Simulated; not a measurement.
# BPNH₆Cl: molecular dynamics (part 1 of 3)

The run: molecular dynamics of BPNH₆Cl. Method and program: RKS BLYP/def2-SVP.

It belongs to a series of runs on one base structure; here: dynamics from the highest image of the converged band. Figures and captions count atoms from 1; the log counts them from 0 in places.

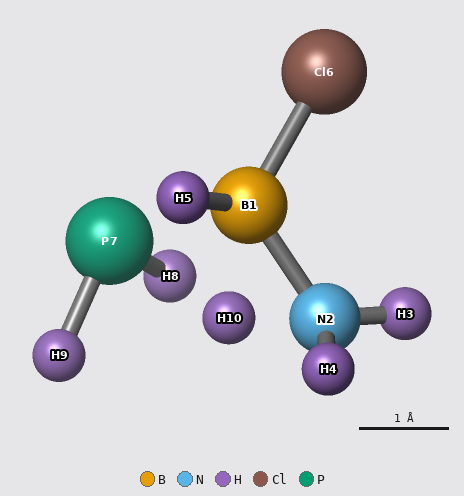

*The input geometry (ball-and-stick view, seen at a tilt; atoms are numbered from 1 in the order of the input).*

Bond lengths as drawn: B–Cl 1.83 Å, B–H 1.21 Å, B–N 1.55 Å, H–N 1.03 Å and H–P 1.44 Å.

The input
```yaml
crystal:
  periodic: [false, false, false]
  atoms:
    - { symbol: B, position_ang: [-0.041581, 0.183104, 0.361532] }
    - { symbol: "N", position_ang: [-0.158764, -0.177312, 1.861447] }
    - { symbol: H, position_ang: [-0.939626, -0.781935, 2.138417] }
    - { symbol: H, position_ang: [0.703952, -0.394243, 2.372477] }
    - { symbol: H, position_ang: [1.085601, 0.411299, -0.017365] }
    - { symbol: Cl, position_ang: [-1.143042, -0.76298, -0.745193] }
    - { symbol: P, position_ang: [-0.841917, 2.329082, 0.28368] }
    - { symbol: H, position_ang: [-2.121837, 2.350157, 0.946401] }
    - { symbol: H, position_ang: [-0.155909, 3.091743, 1.298191] }
    - { symbol: H, position_ang: [-0.558077, 1.125485, 1.527115] }
basis:
  gaussian: { orbitals: def2-SVP }
hamiltonian:
  xc: blyp
md:
  timestep: 0.5
  n_steps: 200
  ensemble: nve
  temperature: 300.0
  initial_velocities: maxwell_boltzmann
  seed: 2575
```

Command:
```bash
dft run input.yaml --threads 2 --pin off --max-ram 3072MiB --backend cpu --events-out ev --progress --plain --runs-dir out
```

The program's output
```
Engine: dft, aarch64-unknown-linux-gnu
Functional definition: BLYP
  parameter beta = 0.0042
  parameter a = 0.04918
  parameter b = 0.132
  parameter c = 0.2533
  parameter d = 0.349
  exchange = b88_x(beta = beta)
  correlation = lyp_c(a = a, b = b, c = c, d = d)
1076 factors; their error is unknown
mean field evaluation 1: about -24057.8937 eV, gradient 5.9e1 eV
mean field evaluation 2: about -24030.8286 eV, gradient 1.1e2 eV
mean field evaluation 4: about -24065.2682 eV, gradient 8.0e0 eV
mean field evaluation 8: about -24065.4983 eV, gradient 1.4e-1 eV
mean field evaluation 16: about -24065.4581 eV, gradient 3.1e-4 eV
mean field -24065.45813653 eV, -884.3892743642 hartree, gradient 2.1e-5 eV, S^2 0.000000; 0 other end points of the search recorded, 0 dependent functions left out
the calculation of the forces begins
reference -24065.45846086 eV, -884.3892862828 hartree; 25, 25 occupied and 69, 69 virtual orbitals, 1076 factors
md step     0: t =     0.00 fs  T =   300.0 K  F+E_penalty+E_count = -24065.45813653 eV  E_kin = 0.310224 eV  conserved = -24065.14791254 eV  (28 SCF iters)
these checks for a lower state are left out or cut short: starts, cluster_reference, orbital_swaps, neighbouring_geometries, increment
1076 factors; their error is unknown
mean field -24065.45404961 eV, -884.3891241727 hartree, gradient 9.9e-6 eV, S^2 0.000000; 0 other end points of the search recorded, 0 dependent functions left out
the calculation of the forces begins
reference -24065.45437365 eV, -884.3891360807 hartree; 25, 25 occupied and 69, 69 virtual orbitals, 1076 factors
md step     1: t =     0.50 fs  T =   296.1 K  F+E_penalty+E_count = -24065.45404961 eV  E_kin = 0.306176 eV  conserved = -24065.14787343 eV  (31 SCF iters)
[... from here on the SCF iterations and repeated set-up lines of each step are left out, up to the last step ...]
md step     2: t =     1.00 fs  T =   285.4 K  F+E_penalty+E_count = -24065.44290565 eV  E_kin = 0.295159 eV  conserved = -24065.14774671 eV  (30 SCF iters)
md step     3: t =     1.50 fs  T =   270.0 K  F+E_penalty+E_count = -24065.42672701 eV  E_kin = 0.279166 eV  conserved = -24065.14756125 eV  (31 SCF iters)
md step     4: t =     2.00 fs  T =   252.5 K  F+E_penalty+E_count = -24065.40845078 eV  E_kin = 0.261088 eV  conserved = -24065.14736302 eV  (30 SCF iters)
md step     5: t =     2.50 fs  T =   236.0 K  F+E_penalty+E_count = -24065.39121575 eV  E_kin = 0.244017 eV  conserved = -24065.14719872 eV  (31 SCF iters)
md step     6: t =     3.00 fs  T =   222.9 K  F+E_penalty+E_count = -24065.37764213 eV  E_kin = 0.230543 eV  conserved = -24065.14709913 eV  (30 SCF iters)
md step     7: t =     3.50 fs  T =   215.0 K  F+E_penalty+E_count = -24065.36935623 eV  E_kin = 0.222286 eV  conserved = -24065.14707039 eV  (30 SCF iters)
md step     8: t =     4.00 fs  T =   212.5 K  F+E_penalty+E_count = -24065.36688941 eV  E_kin = 0.219792 eV  conserved = -24065.14709710 eV  (30 SCF iters)
md step     9: t =     4.50 fs  T =   215.4 K  F+E_penalty+E_count = -24065.36991198 eV  E_kin = 0.222760 eV  conserved = -24065.14715208 eV  (31 SCF iters)
md step    10: t =     5.00 fs  T =   222.8 K  F+E_penalty+E_count = -24065.37765209 eV  E_kin = 0.230444 eV  conserved = -24065.14720790 eV  (30 SCF iters)
md step    11: t =     5.50 fs  T =   234.1 K  F+E_penalty+E_count = -24065.38932392 eV  E_kin = 0.242078 eV  conserved = -24065.14724562 eV  (31 SCF iters)
md step    12: t =     6.00 fs  T =   248.7 K  F+E_penalty+E_count = -24065.40442948 eV  E_kin = 0.257170 eV  conserved = -24065.14725925 eV  (31 SCF iters)
md step    13: t =     6.50 fs  T =   266.5 K  F+E_penalty+E_count = -24065.42286556 eV  E_kin = 0.275610 eV  conserved = -24065.14725550 eV  (30 SCF iters)
md step    14: t =     7.00 fs  T =   287.8 K  F+E_penalty+E_count = -24065.44483640 eV  E_kin = 0.297586 eV  conserved = -24065.14725073 eV  (31 SCF iters)
md step    15: t =     7.50 fs  T =   312.7 K  F+E_penalty+E_count = -24065.47062742 eV  E_kin = 0.323364 eV  conserved = -24065.14726340 eV  (31 SCF iters)
md step    16: t =     8.00 fs  T =   341.4 K  F+E_penalty+E_count = -24065.50034244 eV  E_kin = 0.353036 eV  conserved = -24065.14730635 eV  (31 SCF iters)
md step    17: t =     8.50 fs  T =   373.6 K  F+E_penalty+E_count = -24065.53372517 eV  E_kin = 0.386347 eV  conserved = -24065.14737784 eV  (31 SCF iters)
md step    18: t =     9.00 fs  T =   408.8 K  F+E_penalty+E_count = -24065.57018662 eV  E_kin = 0.422730 eV  conserved = -24065.14745624 eV  (30 SCF iters)
md step    19: t =     9.50 fs  T =   446.4 K  F+E_penalty+E_count = -24065.60910557 eV  E_kin = 0.461601 eV  conserved = -24065.14750459 eV  (31 SCF iters)
md step    20: t =    10.00 fs  T =   486.3 K  F+E_penalty+E_count = -24065.65032626 eV  E_kin = 0.502837 eV  conserved = -24065.14748882 eV  (30 SCF iters)
md step    21: t =    10.50 fs  T =   529.1 K  F+E_penalty+E_count = -24065.69457073 eV  E_kin = 0.547159 eV  conserved = -24065.14741129 eV  (31 SCF iters)
md step    22: t =    11.00 fs  T =   576.4 K  F+E_penalty+E_count = -24065.74332444 eV  E_kin = 0.595993 eV  conserved = -24065.14733135 eV  (30 SCF iters)
md step    23: t =    11.50 fs  T =   629.1 K  F+E_penalty+E_count = -24065.79793684 eV  E_kin = 0.650591 eV  conserved = -24065.14734560 eV  (29 SCF iters)
md step    24: t =    12.00 fs  T =   687.3 K  F+E_penalty+E_count = -24065.85826410 eV  E_kin = 0.710743 eV  conserved = -24065.14752134 eV  (29 SCF iters)
md step    25: t =    12.50 fs  T =   748.4 K  F+E_penalty+E_count = -24065.92178803 eV  E_kin = 0.773954 eV  conserved = -24065.14783412 eV  (29 SCF iters)
md step    26: t =    13.00 fs  T =   808.3 K  F+E_penalty+E_count = -24065.98404287 eV  E_kin = 0.835870 eV  conserved = -24065.14817302 eV  (29 SCF iters)
md step    27: t =    13.50 fs  T =   862.5 K  F+E_penalty+E_count = -24066.04025675 eV  E_kin = 0.891846 eV  conserved = -24065.14841108 eV  (31 SCF iters)
md step    28: t =    14.00 fs  T =   907.8 K  F+E_penalty+E_count = -24066.08722720 eV  E_kin = 0.938753 eV  conserved = -24065.14847388 eV  (30 SCF iters)
md step    29: t =    14.50 fs  T =   943.9 K  F+E_penalty+E_count = -24066.12442724 eV  E_kin = 0.976064 eV  conserved = -24065.14836332 eV  (30 SCF iters)
md step    30: t =    15.00 fs  T =   972.7 K  F+E_penalty+E_count = -24066.15398967 eV  E_kin = 1.005855 eV  conserved = -24065.14813514 eV  (29 SCF iters)
md step    31: t =    15.50 fs  T =   998.0 K  F+E_penalty+E_count = -24066.17986674 eV  E_kin = 1.032003 eV  conserved = -24065.14786354 eV  (30 SCF iters)
md step    32: t =    16.00 fs  T =  1024.2 K  F+E_penalty+E_count = -24066.20667336 eV  E_kin = 1.059056 eV  conserved = -24065.14761763 eV  (29 SCF iters)
md step    33: t =    16.50 fs  T =  1055.2 K  F+E_penalty+E_count = -24066.23858140 eV  E_kin = 1.091129 eV  conserved = -24065.14745229 eV  (29 SCF iters)
md step    34: t =    17.00 fs  T =  1093.7 K  F+E_penalty+E_count = -24066.27841556 eV  E_kin = 1.131006 eV  conserved = -24065.14740918 eV  (29 SCF iters)
md step    35: t =    17.50 fs  T =  1140.6 K  F+E_penalty+E_count = -24066.32697032 eV  E_kin = 1.179453 eV  conserved = -24065.14751693 eV  (29 SCF iters)
md step    36: t =    18.00 fs  T =  1194.1 K  F+E_penalty+E_count = -24066.38257190 eV  E_kin = 1.234789 eV  conserved = -24065.14778284 eV  (28 SCF iters)
md step    37: t =    18.50 fs  T =  1250.2 K  F+E_penalty+E_count = -24066.44100293 eV  E_kin = 1.292821 eV  conserved = -24065.14818144 eV  (29 SCF iters)
md step    38: t =    19.00 fs  T =  1302.9 K  F+E_penalty+E_count = -24066.49597711 eV  E_kin = 1.347337 eV  conserved = -24065.14863962 eV  (29 SCF iters)
md step    39: t =    19.50 fs  T =  1345.5 K  F+E_penalty+E_count = -24066.54034899 eV  E_kin = 1.391312 eV  conserved = -24065.14903672 eV  (29 SCF iters)
md step    40: t =    20.00 fs  T =  1372.0 K  F+E_penalty+E_count = -24066.56802067 eV  E_kin = 1.418786 eV  conserved = -24065.14923485 eV  (29 SCF iters)
md step    41: t =    20.50 fs  T =  1379.9 K  F+E_penalty+E_count = -24066.57603994 eV  E_kin = 1.426891 eV  conserved = -24065.14914846 eV  (29 SCF iters)
md step    42: t =    21.00 fs  T =  1370.3 K  F+E_penalty+E_count = -24066.56582150 eV  E_kin = 1.416995 eV  conserved = -24065.14882639 eV  (29 SCF iters)
md step    43: t =    21.50 fs  T =  1347.9 K  F+E_penalty+E_count = -24066.54232660 eV  E_kin = 1.393860 eV  conserved = -24065.14846616 eV  (28 SCF iters)
md step    44: t =    22.00 fs  T =  1317.9 K  F+E_penalty+E_count = -24066.51109209 eV  E_kin = 1.362796 eV  conserved = -24065.14829610 eV  (29 SCF iters)
md step    45: t =    22.50 fs  T =  1282.8 K  F+E_penalty+E_count = -24066.47487404 eV  E_kin = 1.326479 eV  conserved = -24065.14839457 eV  (30 SCF iters)
md step    46: t =    23.00 fs  T =  1241.5 K  F+E_penalty+E_count = -24066.43248408 eV  E_kin = 1.283858 eV  conserved = -24065.14862570 eV  (29 SCF iters)
md step    47: t =    23.50 fs  T =  1191.4 K  F+E_penalty+E_count = -24066.38073182 eV  E_kin = 1.231970 eV  conserved = -24065.14876231 eV  (30 SCF iters)
md step    48: t =    24.00 fs  T =  1130.6 K  F+E_penalty+E_count = -24066.31775693 eV  E_kin = 1.169097 eV  conserved = -24065.14866019 eV  (29 SCF iters)
md step    49: t =    24.50 fs  T =  1060.8 K  F+E_penalty+E_count = -24066.24524099 eV  E_kin = 1.096915 eV  conserved = -24065.14832557 eV  (29 SCF iters)
md step    50: t =    25.00 fs  T =   986.9 K  F+E_penalty+E_count = -24066.16841446 eV  E_kin = 1.020545 eV  conserved = -24065.14786956 eV  (30 SCF iters)
md step    51: t =    25.50 fs  T =   915.8 K  F+E_penalty+E_count = -24066.09444887 eV  E_kin = 0.947025 eV  conserved = -24065.14742389 eV  (30 SCF iters)
md step    52: t =    26.00 fs  T =   854.2 K  F+E_penalty+E_count = -24066.03041721 eV  E_kin = 0.883324 eV  conserved = -24065.14709321 eV  (29 SCF iters)
md step    53: t =    26.50 fs  T =   807.2 K  F+E_penalty+E_count = -24065.98162299 eV  E_kin = 0.834685 eV  conserved = -24065.14693813 eV  (30 SCF iters)
md step    54: t =    27.00 fs  T =   777.1 K  F+E_penalty+E_count = -24065.95058288 eV  E_kin = 0.803600 eV  conserved = -24065.14698303 eV  (30 SCF iters)
md step    55: t =    27.50 fs  T =   763.4 K  F+E_penalty+E_count = -24065.93660944 eV  E_kin = 0.789388 eV  conserved = -24065.14722181 eV  (29 SCF iters)
md step    56: t =    28.00 fs  T =   762.3 K  F+E_penalty+E_count = -24065.93589656 eV  E_kin = 0.788274 eV  conserved = -24065.14762264 eV  (29 SCF iters)
md step    57: t =    28.50 fs  T =   767.8 K  F+E_penalty+E_count = -24065.94207114 eV  E_kin = 0.793951 eV  conserved = -24065.14812055 eV  (29 SCF iters)
md step    58: t =    29.00 fs  T =   772.4 K  F+E_penalty+E_count = -24065.94728982 eV  E_kin = 0.798679 eV  conserved = -24065.14861049 eV  (28 SCF iters)
md step    59: t =    29.50 fs  T =   768.8 K  F+E_penalty+E_count = -24065.94394685 eV  E_kin = 0.794992 eV  conserved = -24065.14895439 eV  (30 SCF iters)
md step    60: t =    30.00 fs  T =   752.2 K  F+E_penalty+E_count = -24065.92682524 eV  E_kin = 0.777802 eV  conserved = -24065.14902319 eV  (29 SCF iters)
md step    61: t =    30.50 fs  T =   721.6 K  F+E_penalty+E_count = -24065.89501074 eV  E_kin = 0.746236 eV  conserved = -24065.14877495 eV  (29 SCF iters)
md step    62: t =    31.00 fs  T =   680.9 K  F+E_penalty+E_count = -24065.85240016 eV  E_kin = 0.704076 eV  conserved = -24065.14832383 eV  (29 SCF iters)
md step    63: t =    31.50 fs  T =   636.3 K  F+E_penalty+E_count = -24065.80587617 eV  E_kin = 0.657966 eV  conserved = -24065.14790990 eV  (29 SCF iters)
md step    64: t =    32.00 fs  T =   593.7 K  F+E_penalty+E_count = -24065.76170190 eV  E_kin = 0.613961 eV  conserved = -24065.14774101 eV  (29 SCF iters)
md step    65: t =    32.50 fs  T =   555.7 K  F+E_penalty+E_count = -24065.72245700 eV  E_kin = 0.574624 eV  conserved = -24065.14783277 eV  (29 SCF iters)
md step    66: t =    33.00 fs  T =   521.0 K  F+E_penalty+E_count = -24065.68678068 eV  E_kin = 0.538766 eV  conserved = -24065.14801507 eV  (29 SCF iters)
md step    67: t =    33.50 fs  T =   487.1 K  F+E_penalty+E_count = -24065.65183781 eV  E_kin = 0.503745 eV  conserved = -24065.14809328 eV  (29 SCF iters)
md step    68: t =    34.00 fs  T =   452.8 K  F+E_penalty+E_count = -24065.61624605 eV  E_kin = 0.468261 eV  conserved = -24065.14798536 eV  (29 SCF iters)
md step    69: t =    34.50 fs  T =   419.4 K  F+E_penalty+E_count = -24065.58141786 eV  E_kin = 0.433683 eV  conserved = -24065.14773502 eV  (30 SCF iters)
md step    70: t =    35.00 fs  T =   390.3 K  F+E_penalty+E_count = -24065.55101526 eV  E_kin = 0.403573 eV  conserved = -24065.14744275 eV  (29 SCF iters)
md step    71: t =    35.50 fs  T =   369.7 K  F+E_penalty+E_count = -24065.52946441 eV  E_kin = 0.382266 eV  conserved = -24065.14719870 eV  (30 SCF iters)
md step    72: t =    36.00 fs  T =   361.2 K  F+E_penalty+E_count = -24065.52053456 eV  E_kin = 0.373479 eV  conserved = -24065.14705596 eV  (29 SCF iters)
md step    73: t =    36.50 fs  T =   366.9 K  F+E_penalty+E_count = -24065.52644522 eV  E_kin = 0.379412 eV  conserved = -24065.14703360 eV  (30 SCF iters)
md step    74: t =    37.00 fs  T =   387.2 K  F+E_penalty+E_count = -24065.54750774 eV  E_kin = 0.400378 eV  conserved = -24065.14712981 eV  (30 SCF iters)
md step    75: t =    37.50 fs  T =   420.5 K  F+E_penalty+E_count = -24065.58213537 eV  E_kin = 0.434807 eV  conserved = -24065.14732883 eV  (29 SCF iters)
md step    76: t =    38.00 fs  T =   463.7 K  F+E_penalty+E_count = -24065.62711489 eV  E_kin = 0.479515 eV  conserved = -24065.14759962 eV  (29 SCF iters)
md step    77: t =    38.50 fs  T =   512.8 K  F+E_penalty+E_count = -24065.67815930 eV  E_kin = 0.530272 eV  conserved = -24065.14788686 eV  (29 SCF iters)
md step    78: t =    39.00 fs  T =   563.5 K  F+E_penalty+E_count = -24065.73084543 eV  E_kin = 0.582739 eV  conserved = -24065.14810670 eV  (30 SCF iters)
md step    79: t =    39.50 fs  T =   612.9 K  F+E_penalty+E_count = -24065.78194568 eV  E_kin = 0.633779 eV  conserved = -24065.14816630 eV  (30 SCF iters)
md step    80: t =    40.00 fs  T =   660.3 K  F+E_penalty+E_count = -24065.83080743 eV  E_kin = 0.682788 eV  conserved = -24065.14801916 eV  (30 SCF iters)
md step    81: t =    40.50 fs  T =   708.1 K  F+E_penalty+E_count = -24065.87993026 eV  E_kin = 0.732194 eV  conserved = -24065.14773619 eV  (29 SCF iters)
md step    82: t =    41.00 fs  T =   760.3 K  F+E_penalty+E_count = -24065.93374670 eV  E_kin = 0.786228 eV  conserved = -24065.14751877 eV  (30 SCF iters)
md step    83: t =    41.50 fs  T =   820.0 K  F+E_penalty+E_count = -24065.99553217 eV  E_kin = 0.847944 eV  conserved = -24065.14758810 eV  (30 SCF iters)
md step    84: t =    42.00 fs  T =   886.0 K  F+E_penalty+E_count = -24066.06415172 eV  E_kin = 0.916147 eV  conserved = -24065.14800428 eV  (29 SCF iters)
md step    85: t =    42.50 fs  T =   952.2 K  F+E_penalty+E_count = -24066.13322507 eV  E_kin = 0.984629 eV  conserved = -24065.14859621 eV  (29 SCF iters)
md step    86: t =    43.00 fs  T =  1010.1 K  F+E_penalty+E_count = -24066.19366379 eV  E_kin = 1.044574 eV  conserved = -24065.14908997 eV  (30 SCF iters)
md step    87: t =    43.50 fs  T =  1052.6 K  F+E_penalty+E_count = -24066.23776496 eV  E_kin = 1.088467 eV  conserved = -24065.14929793 eV  (30 SCF iters)
md step    88: t =    44.00 fs  T =  1076.2 K  F+E_penalty+E_count = -24066.26212096 eV  E_kin = 1.112922 eV  conserved = -24065.14919847 eV  (28 SCF iters)
md step    89: t =    44.50 fs  T =  1082.3 K  F+E_penalty+E_count = -24066.26808991 eV  E_kin = 1.119204 eV  conserved = -24065.14888597 eV  (28 SCF iters)
md step    90: t =    45.00 fs  T =  1075.3 K  F+E_penalty+E_count = -24066.26044620 eV  E_kin = 1.111961 eV  conserved = -24065.14848544 eV  (28 SCF iters)
md step    91: t =    45.50 fs  T =  1061.2 K  F+E_penalty+E_count = -24066.24547239 eV  E_kin = 1.097378 eV  conserved = -24065.14809424 eV  (29 SCF iters)
md step    92: t =    46.00 fs  T =  1045.9 K  F+E_penalty+E_count = -24066.22936817 eV  E_kin = 1.081594 eV  conserved = -24065.14777442 eV  (28 SCF iters)
md step    93: t =    46.50 fs  T =  1034.4 K  F+E_penalty+E_count = -24066.21719831 eV  E_kin = 1.069636 eV  conserved = -24065.14756220 eV  (28 SCF iters)
md step    94: t =    47.00 fs  T =  1029.7 K  F+E_penalty+E_count = -24066.21226746 eV  E_kin = 1.064788 eV  conserved = -24065.14747926 eV  (29 SCF iters)
md step    95: t =    47.50 fs  T =  1033.0 K  F+E_penalty+E_count = -24066.21577128 eV  E_kin = 1.068238 eV  conserved = -24065.14753328 eV  (29 SCF iters)
md step    96: t =    48.00 fs  T =  1043.5 K  F+E_penalty+E_count = -24066.22672027 eV  E_kin = 1.079014 eV  conserved = -24065.14770604 eV  (29 SCF iters)
md step    97: t =    48.50 fs  T =  1058.3 K  F+E_penalty+E_count = -24066.24229421 eV  E_kin = 1.094354 eV  conserved = -24065.14794029 eV  (31 SCF iters)
md step    98: t =    49.00 fs  T =  1074.1 K  F+E_penalty+E_count = -24066.25880386 eV  E_kin = 1.110666 eV  conserved = -24065.14813797 eV  (31 SCF iters)
md step    99: t =    49.50 fs  T =  1087.9 K  F+E_penalty+E_count = -24066.27321877 eV  E_kin = 1.125024 eV  conserved = -24065.14819484 eV  (29 SCF iters)
md step   100: t =    50.00 fs  T =  1099.2 K  F+E_penalty+E_count = -24066.28470665 eV  E_kin = 1.136637 eV  conserved = -24065.14806972 eV  (29 SCF iters)
md step   101: t =    50.50 fs  T =  1109.5 K  F+E_penalty+E_count = -24066.29513435 eV  E_kin = 1.147281 eV  conserved = -24065.14785364 eV  (28 SCF iters)
md step   102: t =    51.00 fs  T =  1121.6 K  F+E_penalty+E_count = -24066.30761267 eV  E_kin = 1.159865 eV  conserved = -24065.14774785 eV  (29 SCF iters)
md step   103: t =    51.50 fs  T =  1136.8 K  F+E_penalty+E_count = -24066.32349008 eV  E_kin = 1.175566 eV  conserved = -24065.14792393 eV  (29 SCF iters)
md step   104: t =    52.00 fs  T =  1152.2 K  F+E_penalty+E_count = -24066.33987355 eV  E_kin = 1.191506 eV  conserved = -24065.14836763 eV  (29 SCF iters)
md step   105: t =    52.50 fs  T =  1161.4 K  F+E_penalty+E_count = -24066.34987714 eV  E_kin = 1.201004 eV  conserved = -24065.14887334 eV  (29 SCF iters)
```

Run time: the BLYP/def2-SVP dynamics run behind this (10 atoms in its input) needed 5.7 min (wall time) on 2 threads of Arm Neoverse V1, with a peak memory of 0.13 GiB. The host was shared, and the program was a development build.
